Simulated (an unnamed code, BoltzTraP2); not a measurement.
# Carriers in Cu3SeBr (invented, started as antiperovskite), part 2 of 3

Aim: where do the bands of Cu3SeBr (invented, started as antiperovskite) have their extrema, how heavy are electrons and holes, and what Seebeck coefficient follows?

unnamed code; DFT LDA, scalar-relativistic, plane waves, PAW.

So far, gap on the ground-state mesh (eV): step 3 (rough relaxation) 1.05.

## Step 4: Relaxing the structure

Gaps and masses hang on the geometry, which is therefore relaxed at this level first.

input.yaml

```yaml
crystal:
  lattice:
    - [4.5230661665, 0.0, 0.0]
    - [0.0, 4.5230661665, 0.0]
    - [0.0, 0.0, 4.5230661665]
  atoms:
    - { symbol: Br, position: [0.0, 0.0, 0.0] }
    - { symbol: Se, position: [0.5, 0.5, 0.5] }
    - { symbol: Cu, position: [0.5, 0.5, 0.0] }
    - { symbol: Cu, position: [0.5, 0.0, 0.5] }
    - { symbol: Cu, position: [0.0, 0.5, 0.5] }
kpoints:
  mp_grid: { grid: [6, 6, 6] }
hamiltonian:
  xc: lda
scf:
  occupations: { method: gaussian, width: 0.02 }
output:
  forces: true
  stress: true
  eigenvalues: true
  write_density: true
  write_potential: true
  elf: true
  volumetric_format: npy
relax:
  adjacent_minimum: "off"
  f_tol: 0.005
  max_steps: 80
  cell: { stress_tol: 0.05 }
```

Command:

```console
$ dft run input.yaml --threads 4 --pin off --max-ram 9216MiB --backend cpu --events-out ev --progress --plain --runs-dir out
```

Numbers of over 12 decimals in the logs are rounded to 6 here.

Log:

```text
[...]
Crystal: 5 atoms, lattice volume = 92.533 Å³
Basis set: ecut = 420 eV, 1839 PW (Γ)
Bands: 48, of which v1, the nominal top of the filled ones, is band 40 counted from 1 (39 counted from 0)
Symmetry: 48 space group operations
[...]
k-points: 20 of 216
[...]
SCF iter   1: F=—  HF=-27743.111441 eV  |F-HF|=—  |Δ(HF+E_count)|=         —  Δρ=1.27e-2  dr2=6.67e-2  ethr=1.77e-3  ⟨swp⟩=6.5  Hψ=3661  notcnv=0
[...]
SCF iter   9: F=-27743.092524 eV  HF=-27743.092524 eV  |F-HF|=9.93e-10  |Δ(HF+E_count)|=   2.46e-8  Δρ=3.24e-6  dr2=4.87e-9  ethr=1.25e-10  ⟨swp⟩=8.0  Hψ=5829  notcnv=0
SCF 1 converged in 9 iterations: F = -27743.092524 eV  dr2 = 4.87e-9
[...]
relax step   1: F+E_penalty+E_count = -27743.09252355 eV  Δ(F+E_penalty+E_count) = +0.000e0 eV  max|allowed force component| = 5.066e-29 eV/Å  Δτ_max = 0.0000 Å  P = -0.410 GPa  Ω = 92.533 Å³  (9 SCF iters, dr2 threshold 1.00e-7 eV, accepted)
Crystal: 5 atoms, lattice volume = 92.212 Å³
Basis set: ecut = 420 eV, 1791 PW (Γ)
[...]
SCF iter   5: F=-27743.093209 eV  HF=-27743.093209 eV  |F-HF|=2.69e-7  |Δ(HF+E_count)|=   3.89e-7  Δρ=1.41e-5  dr2=2.97e-7  ethr=5.26e-10  ⟨swp⟩=10.2  Hψ=7816  notcnv=0
SCF 2 converged in 5 iterations: F = -27743.093209 eV  dr2 = 2.97e-7
  Residual-converged pass: ⟨swp⟩=1.0  Hψ=1040  notcnv=0  max |occ|·‖R‖ = 7.0e-9 eV (tolerance 1.0e-8 eV)  dr2=2.97e-7  dr2_onsite=7.68e-8  max |Δocc| = 9.9e-313
relax step   2: F+E_penalty+E_count = -27743.09320855 eV  Δ(F+E_penalty+E_count) = -6.850e-4 eV  max|allowed force component| = 1.132e-28 eV/Å  Δτ_max = 0.0000 Å  P = -0.141 GPa  Ω = 92.212 Å³  energy of the carried Pulay correction = +1.297e-4 eV  (5 SCF iters, dr2 threshold 4.21e-7 eV, accepted)
Crystal: 5 atoms, lattice volume = 92.043 Å³
[...]
SCF iter   6: F=-27743.093351 eV  HF=-27743.093351 eV  |F-HF|=2.68e-9  |Δ(HF+E_count)|=   4.61e-8  Δρ=2.97e-6  dr2=5.09e-9  ethr=6.25e-11  ⟨swp⟩=8.8  Hψ=6142  notcnv=0
SCF 3 converged in 6 iterations: F = -27743.093351 eV  dr2 = 5.09e-9
[...]
relax step   3: F+E_penalty+E_count = -27743.09335072 eV  Δ(F+E_penalty+E_count) = -1.422e-4 eV  max|allowed force component| = 1.757e-29 eV/Å  Δτ_max = 0.0000 Å  P = +0.001 GPa  Ω = 92.043 Å³  energy of the carried Pulay correction = +1.978e-4 eV  (6 SCF iters, dr2 threshold 5.00e-8 eV, accepted)
[...]
SCF iter   1: F=—  HF=-27743.093129 eV  |F-HF|=—  |Δ(HF+E_count)|=         —  Δρ=1.13e-5  dr2=1.71e-8  ethr=1.40e-7  ⟨swp⟩=4.1  Hψ=6384  notcnv=0
eigensolver tolerance schedule: the retry pair's looser diagonalisation over-reported the residual by 6548.17 of it (diagonalisation noise at 0.42 of the residual, at the tolerance the schedule requests for it); recorded, not acted on — ethr = c·dr2/N_el stays at c = 1.0e-1
[...]
SCF iter   2: F=—  HF=-27743.093142 eV  |F-HF|=—  |Δ(HF+E_count)|=   1.22e-5  Δρ=6.95e-6  dr2=1.93e-8  ethr=2.14e-11  ⟨swp⟩=3.7  Hψ=2637  notcnv=0
[...]
SCF iter   6: F=-27743.093142 eV  HF=-27743.093142 eV  |F-HF|=2.18e-11  |Δ(HF+E_count)|=  3.64e-12  Δρ=2.26e-7  dr2=4.54e-11  ethr=1.00e-12  ⟨swp⟩=6.0  Hψ=4426  notcnv=0
SCF 4 converged in 6 iterations: F = -27743.093142 eV  dr2 = 4.54e-11
[...]
relax step   4: F+E_penalty+E_count = -27743.09314160 eV  Δ(F+E_penalty+E_count) = +2.091e-4 eV  max|allowed force component| = 1.858e-29 eV/Å  Δτ_max = 0.0000 Å  P = +0.002 GPa  Ω = 92.043 Å³  stress off target by 2.25e-3 GPa  SCF on the basis re-selected at this cell (its energy is not comparable with the rows above)  (6 SCF iters)
[...]
SCF converged after 6 iterations
Free energy (F): -27743.093142 eV
[...]
Internal energy: -27743.093142 eV  (E = F + TS)
E sigma→0 (E₀):  -27743.093142 eV
Fermi energy:    9.998135 eV
[...]
--- Stress (GPa, compression-positive) ---
        0.002252      -0.000000      -0.000000
       -0.000000       0.002252      -0.000000
       -0.000000      -0.000000       0.002252
  P = ⅓ Tr σ = 0.0023 GPa (0.023 kbar)
--- Band table (eV; the first three rows and the last of 20) ---
  k-point 0: bands = [... 36 lower, 7.8635, 7.8635, 7.8635, 8.0563, 10.8036, 11.0470, 11.0470, 17.3456, ... 4 higher]
  k-point 1: bands = [... 36 lower, 8.0236, 8.0313, 8.0313, 8.0833, 11.1422, 11.3015, 11.7765, 16.0184, ... 4 higher]
  k-point 2: bands = [... 36 lower, 8.0496, 8.3131, 8.3131, 8.3609, 11.4037, 12.1779, 13.7338, 14.5497, ... 4 higher]
  k-point 19: bands = [... 36 lower, 7.9453, 8.7731, 8.7731, 8.7731, 13.8511, 13.8511, 13.8511, 16.3432, ... 4 higher]
--- Relaxed structure (3 steps of the walk, 3 accepted, 1 SCFs on fresh bases) ---
[...]
cell:  # Å, volume = 92.0431 Å³
    - [4.515062, 0, 0.0]
    - [0, 4.515062, 0]
    - [0.0, 0, 4.515062]
  atoms:
    - { symbol: Br, position: [0, 0, 0] }
    - { symbol: Se, position: [0.5, 0.5, 0.5] }
    - { symbol: Cu, position: [0.5, 0.5, 0] }
    - { symbol: Cu, position: [0.5, 0, 0.5] }
    - { symbol: Cu, position: [0, 0.5, 0.5] }
```

It took 2.3 s on 4 threads of AMD EPYC 9R45, shared host; peak memory 0.52 GiB.

The steps of the relaxation:

| step | energy less that of the first step (eV) | largest force component (eV/Å) | pressure (GPa) | volume (Å³) |
| --- | --- | --- | --- | --- |
| 1 | 0.0000 | 0.0000 | -0.41 | 92.53 |
| 2 | -0.0007 | 0.0000 | -0.14 | 92.21 |
| 3 | -0.0008 | 0.0000 | 0.00 | 92.04 |
| 4* | -0.0006 | 0.0000 | 0.00 | 92.04 |

Relaxation steps marked * repeat the geometry before them on a plane-wave basis chosen anew for their cell, so energy and pressure can jump there.

The run keeps the 48 symmetry operations that it works with, so distortions that break them were not tested.

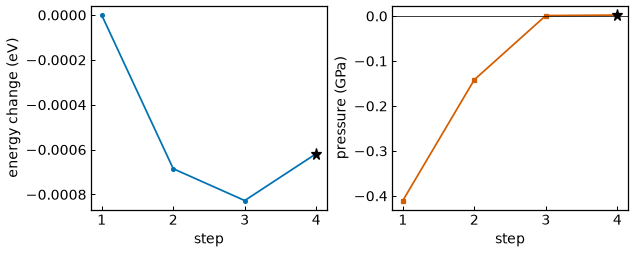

Energy and pressure along the relaxation. Stars mark steps on a basis chosen anew.

| conventional cell, symmetrised | before | after | change |
| --- | --- | --- | --- |
| a (Å) | 4.523 | 4.515 | -0.2 % |
| b (Å) | 4.523 | 4.515 | -0.2 % |
| c (Å) | 4.523 | 4.515 | -0.2 % |
| volume (Å³/atom) | 18.51 | 18.41 | -0.5 % |

Numbers from this step:

* free energy: -27743.0931 eV
* pressure: 0.002252 GPa
* energy per atom: -5548.6186 eV
* volume per atom: 18.41 Å³
* gap on the ground-state mesh: 1.057 eV
* direct gap on the ground-state mesh: 1.057 eV

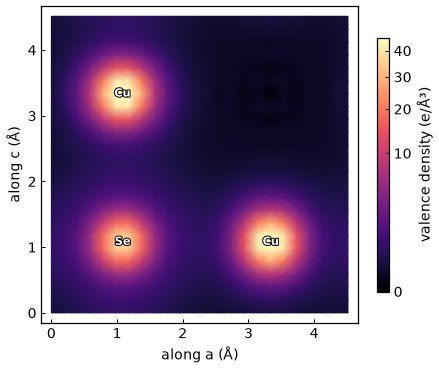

Valence density in the ac plane at fractional y = 0.500, with atoms of Se and Cu within 0.2 Å of it. It is the smooth field of the valence electrons, not physical close to the nuclei. The map starts off the cell's origin, so that atoms lie inside it. The colour scale is stretched toward low values.

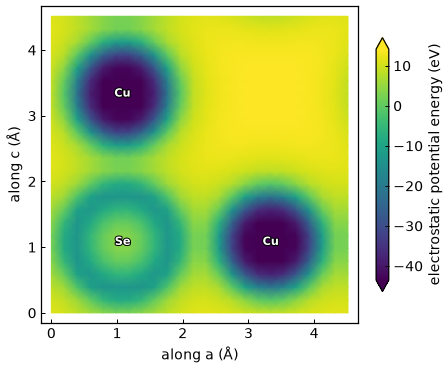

Electrostatic potential energy in the ac plane at fractional y = 0.500, with atoms of Se and Cu within 0.2 Å of it. With pseudopotentials it is smooth inside the atoms' cores, unlike the true potential. The map starts off the cell's origin, so that atoms lie inside it.

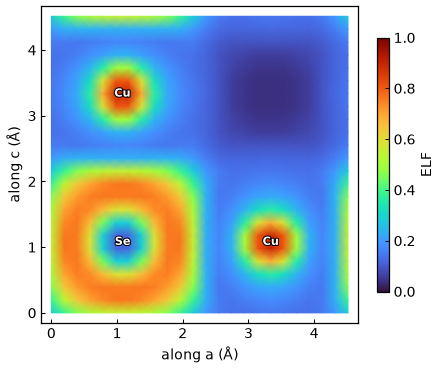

ELF in the ac plane at fractional y = 0.500, with atoms of Se and Cu within 0.2 Å of it. It is the smooth field of the valence electrons, not physical close to the nuclei. The map starts off the cell's origin, so that atoms lie inside it.

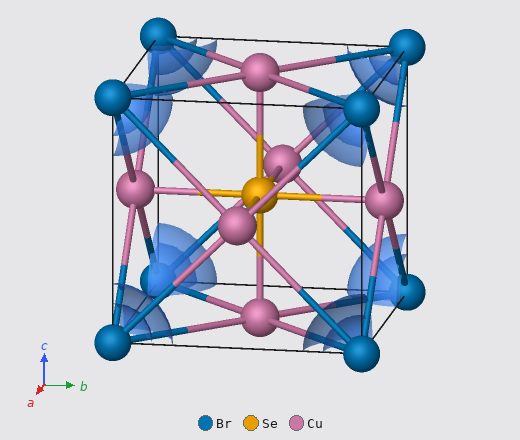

Surface of ELF = 0.82.

The cell shrank by 0.5 % in volume.

## Step 5: Tight relaxation

The runs that follow take small differences, which need a base closer to rest than an ordinary relaxation gives.

input.yaml

```yaml
crystal:
  lattice:
    - [4.515062427, 0.0, 0.0]
    - [0.0, 4.515062427, 0.0]
    - [0.0, 0.0, 4.515062427]
  atoms:
    - { symbol: Br, position: [0.0, 0.0, 0.0] }
    - { symbol: Se, position: [0.5, 0.5, 0.5] }
    - { symbol: Cu, position: [0.5, 0.5, 0.0] }
    - { symbol: Cu, position: [0.5, 0.0, 0.5] }
    - { symbol: Cu, position: [0.0, 0.5, 0.5] }
kpoints:
  mp_grid: { grid: [6, 6, 6] }
hamiltonian:
  xc: lda
scf:
  occupations: { method: fixed }
output:
  forces: true
  stress: true
  eigenvalues: true
relax:
  adjacent_minimum: "off"
  f_tol: 0.001
  max_steps: 60
  cell: { stress_tol: 0.01 }
```

Log:

```text
[...]
Crystal: 5 atoms, lattice volume = 92.043 Å³
Basis set: ecut = 420 eV, 1791 PW (Γ)
Bands: 48, of which v1, the nominal top of the filled ones, is band 40 counted from 1 (39 counted from 0)
Symmetry: 48 space group operations
[...]
k-points: 20 of 216
[...]
--- Relaxed structure (1 steps of the walk, 1 accepted, 1 SCFs on fresh bases) ---
[...]
cell:  # Å, volume = 92.0431 Å³
    - [4.515062427, 0.0, 0.0]
    - [0.0, 4.515062427, 0.0]
    - [0.0, 0.0, 4.515062427]
  atoms:
    - { symbol: Br, position: [0.0, 0.0, 0.0] }
    - { symbol: Se, position: [0.5, 0.5, 0.5] }
    - { symbol: Cu, position: [0.5, 0.5, 0.0] }
    - { symbol: Cu, position: [0.5, 0.0, 0.5] }
    - { symbol: Cu, position: [0.0, 0.5, 0.5] }
[key lines of the parts left out:]
SCF converged after 7 iterations
Free energy (F): -27743.093142 eV
Fermi energy:    9.469454 eV
P = ⅓ Tr σ = 0.0022 GPa (0.022 kbar)
```

Elapsed: 1.3 s, on 4 threads; peak memory 0.5 GiB.

Little changed from the start: no atom moved by 0.005 Å and no cell edge by 0.1 %.

Numbers from this step:

```yaml
pressure: 0.002249 GPa
```

## Step 6: Bands over the whole zone

Transport needs the bands over the whole zone. They are solved at fixed density on 12×12×12 points, with empty bands.

input.yaml, the sections that differ from step 5:

```yaml
kpoints:
  mp_grid: { grid: [6, 6, 6] }
  band_path:
    path:
      - [[0.0, 0.0, 0.0], [0.0, 0.5, 0.0], [0.5, 0.5, 0.0], [0.0, 0.0, 0.0], [0.5, 0.5, 0.5], [0.0, 0.5, 0.0]]
      - [[0.5, 0.5, 0.5], [0.5, 0.5, 0.0]]
    npoints: 8
scf:
  occupations: { method: gaussian, width: 0.01 }
  n_extra_bands: 11
output:
  eigenvalues: true
  boltztrap: { nscf_kmesh: [12, 12, 12] }
checkpoint:
  read: start.run
  write: ck
  compress: false
  write_wavefunctions: false
  write_every: 100000
# crystal, hamiltonian: as in step 5
# relax: removed
```

Log:

```text
[...]
Crystal: 5 atoms, lattice volume = 92.043 Å³
Basis set: ecut = 420 eV, 1791 PW (Γ)
Bands: 51, of which v1, the nominal top of the filled ones, is band 40 counted from 1 (39 counted from 0)
Symmetry: 48 space group operations
[...]
k-points: 20 of 216
[...]
Stability of the state it starts from, as read at its close in the unpolarized treatment: not read negative (Ritz values of 1 − χ₀K, real part plus size of imaginary part, from 0.84 to 1.1, by its mixing steps under the symmetry group of the SCF that read it)
[...]
SCF iter   3: F=-27743.093142 eV  HF=-27743.093142 eV  |F-HF|=1.75e-10  |Δ(HF+E_count)|=  2.98e-10  Δρ=3.28e-7  dr2=3.93e-11  ethr=1.00e-12  ⟨swp⟩=1.0  Hψ=2637  notcnv=0
SCF 1 converged in 3 iterations: F = -27743.093142 eV  dr2 = 3.93e-11
[...]
NSCF: frozen V_eff on 50 k-points
[...]
SCF converged after 3 iterations
Free energy (F): -27743.093142 eV
[...]
Internal energy: -27743.093142 eV  (E = F + TS)
E sigma→0 (E₀):  -27743.093142 eV
Fermi energy:    9.998037 eV
[...]
--- Band table (eV; the first three rows and the last of 20) ---
  k-point 0: bands = [... 36 lower, 7.8635, 7.8635, 7.8635, 8.0563, 10.8036, 11.0470, 11.0470, 17.3456, ... 7 higher]
  k-point 1: bands = [... 36 lower, 8.0236, 8.0313, 8.0313, 8.0833, 11.1422, 11.3015, 11.7765, 16.0184, ... 7 higher]
  k-point 2: bands = [... 36 lower, 8.0496, 8.3131, 8.3131, 8.3609, 11.4037, 12.1779, 13.7338, 14.5497, ... 7 higher]
  k-point 19: bands = [... 36 lower, 7.9453, 8.7731, 8.7731, 8.7731, 13.8511, 13.8511, 13.8511, 16.3432, ... 7 higher]
```

Wall time 2.1 s (4 threads); peak memory 0.52 GiB.

Electronic bands along the path, in eV, zero at the Fermi level of the run; v1 is the highest filled band, c1 the lowest empty one:

| point | v4 | v3 | v2 | v1 | c1 | c2 | c3 | c4 |
| --- | --- | --- | --- | --- | --- | --- | --- | --- |
| Γ | -2.13 | -2.13 | -2.13 | -1.94 | 0.81 | 1.05 | 1.05 | 7.35 |
| X | -1.84 | -1.60 | -1.60 | -1.57 | 1.61 | 2.69 | 3.92 | 4.93 |
| M | -1.28 | -1.27 | -0.53 | -0.53 | 0.53 | 0.83 | 3.92 | 3.92 |
| Γ | -2.13 | -2.13 | -2.13 | -1.94 | 0.81 | 1.05 | 1.05 | 7.35 |
| R | -2.05 | -1.23 | -1.23 | -1.23 | 3.85 | 3.85 | 3.85 | 6.34 |
| X | -1.84 | -1.60 | -1.60 | -1.57 | 1.61 | 2.69 | 3.92 | 4.93 |
| jump to R | -2.05 | -1.23 | -1.23 | -1.23 | 3.85 | 3.85 | 3.85 | 6.34 |
| M | -1.28 | -1.27 | -0.53 | -0.53 | 0.53 | 0.83 | 3.92 | 3.92 |

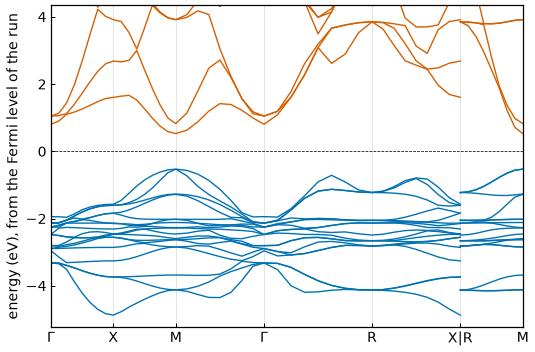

Electronic bands along the path; lines of filled and empty bands in two colours.

On this path the gap is direct, 1.06 eV, with the valence top at M and the conduction bottom at M.

## Step 7: Curvature at the band edges

The curvature is taken from levels at small steps around each extremum, in 13 directions and at two step lengths.

input.yaml, the sections that differ from step 6:

```yaml
kpoints:
  mp_grid: { grid: [6, 6, 6] }
output:
  eigenvalues: true
  eigenstates:
    kpoints:
      - [0.0, -0.5, -0.5]
      - [0.005748756, -0.5, -0.5]
      - [0.0, -0.494251244, -0.5]
      - [0.0, -0.5, -0.494251244]
      - [0.004064984, -0.495935016, -0.5]
      - [0.004064984, -0.504064984, -0.5]
      - [0.004064984, -0.5, -0.495935016]
      - [0.004064984, -0.5, -0.504064984]
      [... 151 more points cut here ...]
# crystal, hamiltonian, scf, checkpoint: as in step 6
```

Log:

```text
[...]
Crystal: 5 atoms, lattice volume = 92.043 Å³
Basis set: ecut = 420 eV, 1791 PW (Γ)
Bands: 51, of which v1, the nominal top of the filled ones, is band 40 counted from 1 (39 counted from 0)
Symmetry: 48 space group operations
[...]
k-points: 20 of 216
[...]
SCF iter   3: F=-27743.093142 eV  HF=-27743.093142 eV  |F-HF|=1.75e-10  |Δ(HF+E_count)|=  2.98e-10  Δρ=3.28e-7  dr2=3.93e-11  ethr=1.00e-12  ⟨swp⟩=1.0  Hψ=2637  notcnv=0
SCF 1 converged in 3 iterations: F = -27743.093142 eV  dr2 = 3.93e-11
[...]
SCF converged after 3 iterations
Free energy (F): -27743.093142 eV
[...]
Internal energy: -27743.093142 eV  (E = F + TS)
E sigma→0 (E₀):  -27743.093142 eV
Fermi energy:    9.998037 eV
[...]
--- Band table (eV; the first three rows and the last of 20) ---
  k-point 0: bands = [... 36 lower, 7.8635, 7.8635, 7.8635, 8.0563, 10.8036, 11.0470, 11.0470, 17.3456, ... 7 higher]
  k-point 1: bands = [... 36 lower, 8.0236, 8.0313, 8.0313, 8.0833, 11.1422, 11.3015, 11.7765, 16.0184, ... 7 higher]
  k-point 2: bands = [... 36 lower, 8.0496, 8.3131, 8.3131, 8.3609, 11.4037, 12.1779, 13.7338, 14.5497, ... 7 higher]
  k-point 19: bands = [... 36 lower, 7.9453, 8.7731, 8.7731, 8.7731, 13.8511, 13.8511, 13.8511, 16.3432, ... 7 higher]
```

Elapsed: 2.8 s, on 4 threads; peak memory 0.66 GiB; 10 s of CPU time.

This step gave:

```
gap                             : 1.057 eV
least direct gap at the extrema : 1.057 eV
```

Principal masses from central differences at 0.008 and 0.03 1/Å; none where several bands meet, where no mass tensor could be fitted or where the gap at the point is too small for a parabola. Band extrema:

| band | point | k1 | k2 | k3 | valleys in the zone | degeneracy | E - E_VBM (eV) | direct gap there (eV) | m1 (m_e) | m2 (m_e) | m3 (m_e) | DOS mass of one valley (m_e) | conductivity mass (m_e) | non-parabolicity (1/eV) |
| --- | --- | --- | --- | --- | --- | --- | --- | --- | --- | --- | --- | --- | --- | --- |
| conduction | M | 0 | -0.5 | -0.5 | 3 | 1 | 1.057 | 1.057 | 0.151 | 0.491 | 0.491 | 0.331 | 0.281 | - |
| conduction | Γ | 0 | 0 | 0 | 1 | 1 | 1.334 | 2.747 | 0.285 | 0.285 | 0.285 | 0.285 | 0.285 | - |
| valence | M | 0 | -0.5 | -0.5 | 3 | 2 | 0 | 1.057 | - | - | - | - | - | - |

Cartesian directions of the cell. Directional masses, by row:

| band | point | branch from the edge | offset from the edge (eV) | m along 100 (m_e) | m along 010 (m_e) | m along 001 (m_e) | m along 110 (m_e) | m along 101 (m_e) | m along 011 (m_e) | m along 111 (m_e) |
| --- | --- | --- | --- | --- | --- | --- | --- | --- | --- | --- |
| conduction | M | 1 | 0 | 0.151 | 0.491 | 0.491 | 0.231 | 0.231 | 0.491 | 0.281 |
| conduction | Γ | 1 | 0 | 0.286 | 0.286 | 0.286 | 0.285 | 0.285 | 0.285 | 0.285 |
| valence | M | 1 | 0 | 0.911 | 1.25 | 1.25 | 1.06 | 1.06 | 1.56 | 1.26 |
| valence | M | 2 | 0 | 0.911 | 0.237 | 0.237 | 0.377 | 0.377 | 0.229 | 0.305 |

Band alignment, in eV, zero at the valence-band maximum:

|  | energy (eV) |
| --- | --- |
| conduction M | 1.06 |
| conduction Γ | 1.33 |
| valence M | 0.00 |
| valence M | 0.00 |

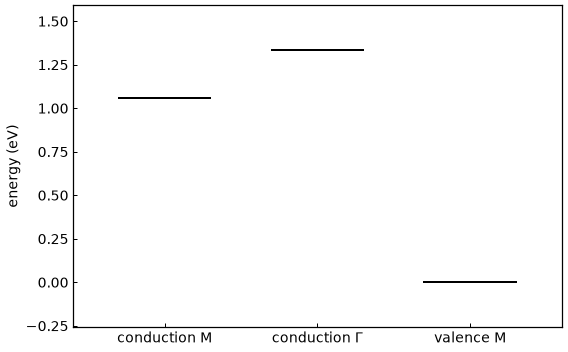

Band alignment.

The refined gap is 1.057 eV, within a few meV of the value on the ground-state mesh.

[end of part 2 of 3]

[Launcher and loader lines and one remark on files are left out of these logs.]

[Logs are printed without paths, hosts, clocks, repeated set-up lines and the standing remarks that a program may print on its own settings, such as how far it seeks lower states.]

[Hosts, paths, dates, database ids (printed as entryN), source tags and the programs' standing remarks are cut or masked in the printed files.]
